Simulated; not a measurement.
Run report: CH₂BFTe (charge +1), single-point calculation

CH₂BFTe, charge +1, multiplicity 2, set up with UKS BLYP/def2-SVPD.

The geometry comes from this level: PBE0-D4/def2-TZVP.

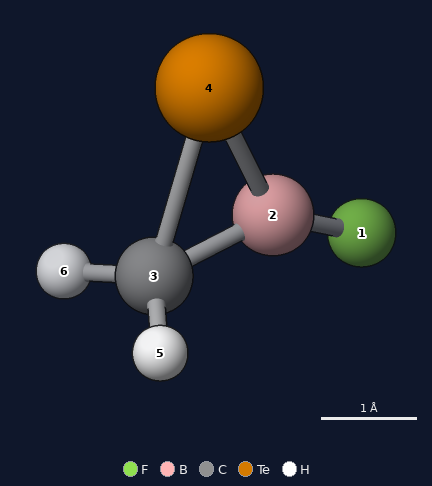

Fig. 1: The structure (ball-and-stick view, seen at an oblique angle; atoms are numbered from 1 in the order of the input). Bond lengths as drawn: B–C 1.52 Å, B–F 1.30 Å, B–Te 2.10 Å, C–H 1.09 Å and C–Te 2.25 Å.

## The input
```yaml
crystal:
  periodic: [true, true, true]
  atoms:
    - {symbol: F, position_ang: [-0.133189, -2.083719, 0.395009]}
    - {symbol: B, position_ang: [-0.277624, -0.840388, 0.026285]}
    - {symbol: C, position_ang: [0.409285, 0.511750, 0.095002]}
    - {symbol: Te, position_ang: [-1.563403, 0.473977, -0.993965]}
    - {symbol: H, position_ang: [1.237277, 0.756387, -0.563759]}
    - {symbol: H, position_ang: [0.369753, 1.117895, 0.995229]}
basis:
  gaussian: {orbitals: def2-SVPD}
total_charge: 1
magnetization: {spin_polarized: true, initial_magnetization: 1}
hamiltonian: {xc: {name: BLYP}, pseudopotentials: {relativity: scalar}}
output: {forces: true}
```

Machine: 2 threads of Arm Neoverse V1, 23 GiB of memory available, shared host.

Launched with:
```bash
dft run in.yaml --threads 2 --pin off --events-out ev --progress --plain --max-ram 4352MiB
```

## What the program printed
```
Error: YAML parse error: error: line 2 column 3: crystal: missing field `lattice` (a structure is typed as `lattice` and `atoms`, a molecule's as `atoms` in Å alone, or read from a run's directory, `checkpoint`)
 --> <input>:2:3
  |
1 | crystal:
2 |   periodic: [true, true, true]
  |   ^ crystal: missing field `lattice` (a structure is typed as `lattice` and `atoms`, a molecule's as `atoms` in Å alone, or read from a run's directory, `checkpoint`)
3 |   atoms:
4 |     - {symbol: F, position_ang: [-0.133189, -2.083719, 0.395009]}
  |
```

## What the run reported

- outcome: refused by the program

## What went wrong

The input was spoiled on purpose: periodic. The program refused the input: “YAML parse error: error: line 2 column 3: crystal: missing field `lattice` (a structure is typed as `lattice` and `atoms`, a molecule's as `atoms` in Å alone, or read from a run's directory, `checkpoint`) --> <input>:2:3 | 1 | crystal: 2 | periodic: [true, true, true] | ^ crystal: missing field `lattice` (a structure …”

Cost: the run behind this (6 atoms in its input) lasted 0.05 s of wall time on 2 threads of Arm Neoverse V1. The machine was shared with other jobs. The program was a development build.
